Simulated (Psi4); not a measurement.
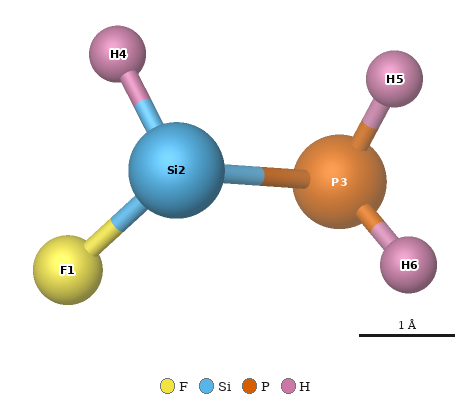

The structure as given in the input (ball-and-stick view, seen on its broad side; atoms are numbered from 1 in the order of the input). Bond lengths as drawn: F–Si 1.69 Å, H–P 1.37 to 1.38 Å, H–Si 1.51 Å and P–Si 2.25 Å.

## Single-point calculation of SiPH3F (charge −1)

SiPH3F, charge −1, SMILES F[SiH-]P, computed with SCS(N)-MP2/heavy-aug-cc-pVDZ, RHF (Psi4 1.11).

The geometry comes from this level: GFN2-xTB.

Input (fh3psi.py)
```python
import psi4

psi4.set_memory(1600000000)
psi4.set_num_threads(1)
psi4.set_output_file('fh3psi.out', False)

m = psi4.geometry("""
-1 1
F     -1.456900    -1.503930     0.661640
Si    -0.794380    -0.477720    -0.510070
P      0.796600     0.637220     0.633420
H      0.142930    -1.538260    -1.038220
H      1.290210     1.120130    -0.555580
H      0.021550     1.762560     0.808810
no_reorient
no_com
""")

psi4.set_options({
    'reference': 'rhf',
    'scf_type': 'disk_df',
    'freeze_core': True,
})

e, wfn = psi4.energy('scs(n)-mp2/heavy-aug-cc-pVDZ', molecule=m, return_wfn=True)
print('E =', round(e, 9))
```

Command:
```bash
python fh3psi.py
```

Output
```
Psi4 1.11 release

   => Loading Basis Set <=

    Name: HEAVY-AUG-CC-PVDZ
    Role: ORBITAL
    Keyword: BASIS

         ---------------------------------------------------------
                                   SCF
                              RHF Reference
                        1 Threads,   1525 MiB Core
         ---------------------------------------------------------

  ==> Geometry <==

    Molecular point group: c1
    Full point group: C1

    Geometry (in Angstrom), charge = -1, multiplicity = 1:

       Center              X                  Y                   Z               Mass
    ------------   -----------------  -----------------  -----------------  -----------------
         F           -1.456900000000    -1.503930000000     0.661640000000    18.998403162730
         SI          -0.794380000000    -0.477720000000    -0.510070000000    27.976926534650
         P            0.796600000000     0.637220000000     0.633420000000    30.973761998420
         H            0.142930000000    -1.538260000000    -1.038220000000     1.007825032230
         H            1.290210000000     1.120130000000    -0.555580000000     1.007825032230
         H            0.021550000000     1.762560000000     0.808810000000     1.007825032230

  Running in c1 symmetry.

  Rotational constants: A =      0.49369  B =      0.11379  C =      0.09691 [cm^-1]
  Rotational constants: A =  14800.47762  B =   3411.19683  C =   2905.26995 [MHz]
  Nuclear repulsion =  141.611045252067555

  Charge       = -1
  Multiplicity = 1
  Electrons    = 42
  Nalpha       = 21
  Nbeta        = 21

  ==> Algorithm <==

  SCF Algorithm Type is DISK_DF.
  DIIS enabled.
  MOM disabled.
  Fractional occupation disabled.
  Guess Type is SAD.
  Energy threshold   = 1.00e-08
  Density threshold  = 1.00e-08
  Integral threshold = 1.00e-12

  ==> Primary Basis <==

  Basis Set: HEAVY-AUG-CC-PVDZ
    Blend: HEAVY-AUG-CC-PVDZ
    Number of shells: 40
    Number of basis functions: 92
    Number of Cartesian functions: 98
    Spherical Harmonics?: true
    Max angular momentum: 2

   => Loading Basis Set <=

    Name: (HEAVY-AUG-CC-PVDZ AUX)
    Role: JKFIT
    Keyword: DF_BASIS_SCF

  ==> Integral Setup <==

  ==> DiskDFJK: Density-Fitted J/K Matrices <==

    J tasked:                  Yes
    K tasked:                  Yes
    wK tasked:                  No
    Integrals threads:           1
    Memory [MiB]:             1144
    Algorithm:                Core
    Integral Cache:           NONE
    Schwarz Cutoff:          1E-12
    Fitting Condition:       1E-10

   => Auxiliary Basis Set <=

  Basis Set: (HEAVY-AUG-CC-PVDZ AUX)
    Blend: HEAVY-AUG-CC-PVDZ-JKFIT
    Number of shells: 135
    Number of basis functions: 411
    Number of Cartesian functions: 476
    Spherical Harmonics?: true
    Max angular momentum: 3

  Minimum eigenvalue in the overlap matrix is 1.4068135075E-03.
  Reciprocal condition number of the overlap matrix is 2.3277001289E-04.
    Using symmetric orthogonalization.

  ==> Pre-Iterations <==

  SCF Guess: Superposition of Atomic Densities via on-the-fly atomic UHF (no occupation information).

   -------------------------
    Irrep   Nso     Nmo
   -------------------------
     A         92      92
   -------------------------
    Total      92      92
   -------------------------

  ==> Iterations <==

                           Total Energy        Delta E     RMS |[F,P]|

   @DF-RHF iter SAD:  -730.13323046751873   -7.30133e+02   0.00000e+00
   @DF-RHF iter   1:  -730.81376892090884   -6.80538e-01   4.26786e-03 ADIIS/DIIS
   @DF-RHF iter   2:  -730.88629097854948   -7.25221e-02   2.67996e-03 ADIIS/DIIS
   @DF-RHF iter   3:  -730.90765650263620   -2.13655e-02   3.96408e-04 ADIIS/DIIS
   @DF-RHF iter   4:  -730.90928969037520   -1.63319e-03   1.34085e-04 ADIIS/DIIS
   @DF-RHF iter   5:  -730.90956662398082   -2.76934e-04   3.52420e-05 DIIS
   @DF-RHF iter   6:  -730.90959493869411   -2.83147e-05   9.61089e-06 DIIS
   @DF-RHF iter   7:  -730.90959757525013   -2.63656e-06   2.88242e-06 DIIS
   @DF-RHF iter   8:  -730.90959785040468   -2.75155e-07   8.47899e-07 DIIS
   @DF-RHF iter   9:  -730.90959787243764   -2.20330e-08   2.19425e-07 DIIS
   @DF-RHF iter  10:  -730.90959787353563   -1.09799e-09   5.95468e-08 DIIS
   @DF-RHF iter  11:  -730.90959787361669   -8.10587e-11   1.78378e-08 DIIS
   @DF-RHF iter  12:  -730.90959787362385   -7.16227e-12   5.02339e-09 DIIS
  Energy and wave function converged.

  ==> Post-Iterations <==

    Orbital Energies [Eh]
    ---------------------

    Doubly Occupied:

       1A    -79.750486     2A    -68.594248     3A    -26.068360
       4A     -7.296821     5A     -5.934892     6A     -5.191149
       7A     -5.190280     8A     -5.189205     9A     -4.039891
      10A     -4.038959    11A     -4.037394    12A     -1.350496
      13A     -0.685184    14A     -0.521977    15A     -0.437932
      16A     -0.433200    17A     -0.372297    18A     -0.342743
      19A     -0.247170    20A     -0.206210    21A     -0.076540

    Virtual:

      22A      0.160415    23A      0.186122    24A      0.197279
      25A      0.208930    26A      0.223062    27A      0.231321
      28A      0.236629    29A      0.313656    30A      0.328441
      31A      0.341116    32A      0.358079    33A      0.379744
      34A      0.405383    35A      0.428493    36A      0.458304
      37A      0.466822    38A      0.473723    39A      0.499764
      40A      0.503925    41A      0.520996    42A      0.537782
      43A      0.568078    44A      0.575798    45A      0.586682
      46A      0.595957    47A      0.612059    48A      0.664663
      49A      0.753412    50A      0.826706    51A      0.846788
      52A      0.862476    53A      0.908560    54A      0.911115
      55A      0.927689    56A      0.939950    57A      0.959427
      58A      1.024952    59A      1.060101    60A      1.063373
      61A      1.074834    62A      1.088569    63A      1.163763
      64A      1.176585    65A      1.204760    66A      1.336757
      67A      1.420192    68A      1.469695    69A      1.481602
      70A      1.581734    71A      1.645256    72A      1.757631
      73A      1.776462    74A      1.811954    75A      1.853709
      76A      1.893217    77A      1.928732    78A      1.990939
      79A      2.097985    80A      2.126150    81A      2.146260
      82A      2.180885    83A      2.404088    84A      2.495584
      85A      2.545757    86A      2.581579    87A      3.151927
      88A      5.105095    89A      5.126177    90A      5.221464
      91A      5.231466    92A      5.316295

    Final Occupation by Irrep:
              A
    DOCC [    21 ]
    NA   [    21 ]
    NB   [    21 ]

  @DF-RHF Final Energy:  -730.90959787362385

   => Energetics <=

    Nuclear Repulsion Energy =            141.6110452520675551
    One-Electron Energy =               -1305.0304183353141525
    Two-Electron Energy =                 432.5097752096227737
    Total Energy =                       -730.9095978736238521

Computation Completed

Properties will be evaluated at   0.000000,   0.000000,   0.000000 [a0]

Properties computed using the SCF density matrix

 Multipole Moments:

 ------------------------------------------------------------------------------------
     Multipole            Electronic (a.u.)      Nuclear  (a.u.)        Total (a.u.)
 ------------------------------------------------------------------------------------

 L = 1.  Multiply by 2.5417464519 to convert [e a0] to [Debye]
 Dipole X            :         21.5931011          -20.4652237            1.1278773
 Dipole Y            :         18.3820839          -17.6136081            0.7684758
 Dipole Z            :        -14.1202149           14.2298078            0.1095929
 Magnitude           :                                                    1.3691870

 ------------------------------------------------------------------------------------

	total time  =          1 seconds =       0.02 minutes
 MINTS: Wrapper to libmints.

   Calculation information:
      Number of threads:                 1
      Number of atoms:                   6
      Number of AO shells:              40
      Number of SO shells:              40
      Number of primitives:            146
      Number of atomic orbitals:        98
      Number of basis functions:        92

      Number of irreps:                  1
      Integral cutoff                 1.00e-12
      Number of functions per irrep: [  92 ]

 OEINTS: Overlap, kinetic, potential, dipole, and quadrupole integrals
         stored in file 35.

      Computing two-electron integrals...done
      Computed 8804060 non-zero two-electron integrals.
        Stored in file 33.

  Module OCC Options:
  ----------------------------------------------------------------------------
  ACTIVE                        => (empty)
  BASIS_RELATIVISTIC            => (empty)
  BENCH                         => (empty)
  CACHELEVEL                    => (empty)
  CCL_ENERGY                    => (empty)
  CC_MAXITER                    => (empty)
  CC_TYPE                       => (empty)
  CEPA_OS_SCALE                 => (empty)
  CEPA_SOS_SCALE                => (empty)
  CEPA_SS_SCALE                 => (empty)
  CEPA_TYPE                     => (empty)
  CI_TYPE                       => (empty)
  CUBEPROP_BASIS_FUNCTIONS      => (empty)
  CUBEPROP_FILEPATH             => (empty)
  CUBEPROP_ISOCONTOUR_THRESHOLD => (empty)
  CUBEPROP_ORBITALS             => (empty)
  CUBEPROP_TASKS                => (empty)
  CUBIC_BASIS_TOLERANCE         => (empty)
  CUBIC_BLOCK_MAX_POINTS        => (empty)
  CUBIC_GRID_OVERAGE            => (empty)
  CUBIC_GRID_SPACING            => (empty)
  CUTOFF                        => (empty)
  DDX                           => (empty)
  DEBUG                         => (empty)
  DERTYPE                       => (empty)
  DF_BASIS_CC                   => (empty)
  DIE_IF_NOT_CONVERGED          => (empty)
  DIIS_MAX_VECS                 => (empty)
  DIIS_MIN_VECS                 => (empty)
  DKH_ORDER                     => (empty)
  DOCC                          => (empty)
  DO_DIIS                       => (empty)
  DO_LEVEL_SHIFT                => (empty)
  DO_SCS                        => (empty)
  DO_SOS                        => (empty)
  E3_SCALE                      => (empty)
  EA_POLES                      => (empty)
  EKT_EA                        => (empty)
  EKT_IP                        => (empty)
  EP_EA_POLES                   => (empty)
  EP_IP_POLES                   => (empty)
  EP_MAXITER                    => (empty)
  EXTERNAL_POTENTIAL_SYMMETRY   => (empty)
  E_CONVERGENCE                 => 1e-06           !
  FREEZE_CORE                   => 1               !
  FREEZE_CORE_POLICY            => (empty)
  FROZEN_DOCC                   => (empty)
  FROZEN_UOCC                   => (empty)
  INTEGRAL_PACKAGE              => (empty)
  IP_POLES                      => (empty)
  LEVEL_SHIFT                   => (empty)
  LITERAL_CFOUR                 => (empty)
  LS_THC_BASIS_TOLERANCE        => (empty)
  LS_THC_DF                     => (empty)
  LS_THC_PRUNING_SCHEME         => (empty)
  LS_THC_RADIAL_POINTS          => (empty)
  LS_THC_SPHERICAL_POINTS       => (empty)
  LS_THC_S_EPSILON              => (empty)
  LS_THC_WEIGHTS_TOLERANCE      => (empty)
  MAT_NUM_COLUMN_PRINT          => (empty)
  MAX_MOGRAD_CONVERGENCE        => (empty)
  MAX_RADIAL_MOMENT             => (empty)
  MBIS_D_CONVERGENCE            => (empty)
  MBIS_MAXITER                  => (empty)
  MBIS_PRUNING_SCHEME           => (empty)
  MBIS_RADIAL_POINTS            => (empty)
  MBIS_SPHERICAL_POINTS         => (empty)
  MOGRAD_DAMPING                => (empty)
  MOLDEN_WITH_VIRTUAL           => (empty)
  MO_MAXITER                    => (empty)
  MO_READ                       => (empty)
  MO_STEP_MAX                   => (empty)
  MO_WRITE                      => (empty)
  MP2_OS_SCALE                  => (empty)
  MP2_SOS_SCALE                 => (empty)
  MP2_SOS_SCALE2                => (empty)
  MP2_SS_SCALE                  => (empty)
  MP2_TYPE                      => (empty)
  MP_TYPE                       => (empty)
  NAT_ORBS                      => (empty)
  NUM_FROZEN_DOCC               => (empty)
  NUM_FROZEN_UOCC               => (empty)
  NUM_GPUS                      => (empty)
  OCC_ORBS_PRINT                => (empty)
  OEPROP                        => (empty)
  OPT_METHOD                    => (empty)
  ORBITAL_OPTIMIZER_PACKAGE     => (empty)
  ORB_OPT                       => FALSE           !
  ORB_RESP_SOLVER               => (empty)
  ORTH_TYPE                     => (empty)
  OS_SCALE                      => (empty)
  PARENT_SYMMETRY               => (empty)
  PCG_BETA_TYPE                 => (empty)
  PCG_CONVERGENCE               => (empty)
  PCG_MAXITER                   => (empty)
  PCM                           => (empty)
  PE                            => (empty)
  PRINT                         => (empty)
  PRINT_NOONS                   => (empty)
  PROPERTIES                    => (empty)
  PROPERTIES_ORIGIN             => (empty)
  PUREAM                        => (empty)
  QC_MODULE                     => (empty)
  RAS1                          => (empty)
  RAS2                          => (empty)
  RAS3                          => (empty)
  RAS4                          => (empty)
  RELATIVISTIC                  => (empty)
  RELAXED                       => (empty)
  REMP_A                        => (empty)
  RESTRICTED_DOCC               => (empty)
  RESTRICTED_UOCC               => (empty)
  RMS_MOGRAD_CONVERGENCE        => (empty)
  R_CONVERGENCE                 => (empty)
  SCF_TYPE                      => DISK_DF         !
  SCREENING                     => (empty)
  SCS_TYPE                      => (empty)
  SOCC                          => (empty)
  SOS_TYPE                      => (empty)
  SPIN_SCALE_TYPE               => SCSN            !
  SS_SCALE                      => (empty)
  SYMMETRIZE                    => (empty)
  TPDM_ABCD_TYPE                => (empty)
  WFN                           => (empty)
  WFN_TYPE                      => OMP2            !
  WRITER_FILE_LABEL             => (empty)
  ZORA_BASIS_TOLERANCE          => (empty)
  ZORA_NR_DEBUG                 => (empty)
  ZORA_PRUNING_SCHEME           => (empty)
  ZORA_RADIAL_POINTS            => (empty)
  ZORA_SPHERICAL_POINTS         => (empty)

 ==============================================================================
 ==============================================================================
 ==============================================================================

                             MP2

 ==============================================================================
 ==============================================================================
 ==============================================================================

	MO spaces per irreps...

	IRREP   FC    OCC   VIR  FV
	==============================
	   A    11    10    71    0
	==============================

	Memory is   1600 MB
	Cost of iabc is     56 MB
	Cost of abcd is    192 MB
	Switching to the incore algorithm for iabc..
	Switching to the incore algorithm for abcd..

	Computing MP2 energy using SCF MOs (Canonical MP2)...
	==============================================================================
	Nuclear Repulsion Energy (a.u.)    :   141.61104525206756
	SCF Energy (a.u.)                  :  -730.90959787362385
	REF Energy (a.u.)                  :  -730.90959787362385
	Alpha-Alpha Contribution (a.u.)    :    -0.05371774358146
	Alpha-Beta Contribution (a.u.)     :    -0.34006223044963
	Beta-Beta Contribution (a.u.)      :    -0.05371774358146
	Scaled_SS Correlation Energy (a.u.):    -0.03581182905430
	Scaled_OS Correlation Energy (a.u.):    -0.40807467653956
	SCS-MP2 Total Energy (a.u.)        :  -731.35348437921778
	SOS-MP2 Total Energy (a.u.)        :  -731.31767255016337
	SCSN-MP2 Total Energy (a.u.)       :  -731.09868433103065
	SCS-MP2-VDW Total Energy (a.u.)    :  -731.39859527218084
	SOS-PI-MP2 Total Energy (a.u.)     :  -731.38568499625330
	MP2 Correlation Energy (a.u.)      :    -0.44749771761254
	MP2 Total Energy (a.u.)            :  -731.35709559123643
	==============================================================================

	total time  =          1 seconds =       0.02 minutes
```

Standard output
```
E = -731.098684331
```

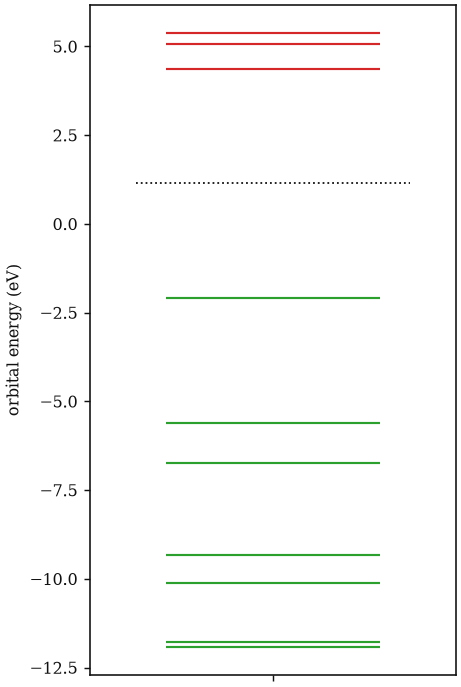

Orbital energies near the frontier (SCF reference); the dotted line parts filled from empty levels, and levels within 0.02 eV of each other stand side by side. Highest filled −2.08 eV, lowest empty 4.37 eV, 6.45 eV apart.

Results in brief

| quantity | value |
| --- | --- |
| outcome | converged |
| total energy | −731.098684 hartree |
| SCF energy | −730.909598 hartree |
| MP2 energy | −731.357096 hartree |
| correlation energy | −0.189086 hartree |
| basis functions | 92 |
| HOMO of the SCF reference | −2.08 eV |
| LUMO of the SCF reference | 4.37 eV |
| hardware | 1 thread of Intel Xeon @ 2.60GHz (Ice Lake), 24 GiB of memory available, shared host |
| wall time | 8.7 s |
| peak memory | 0.54 GiB |
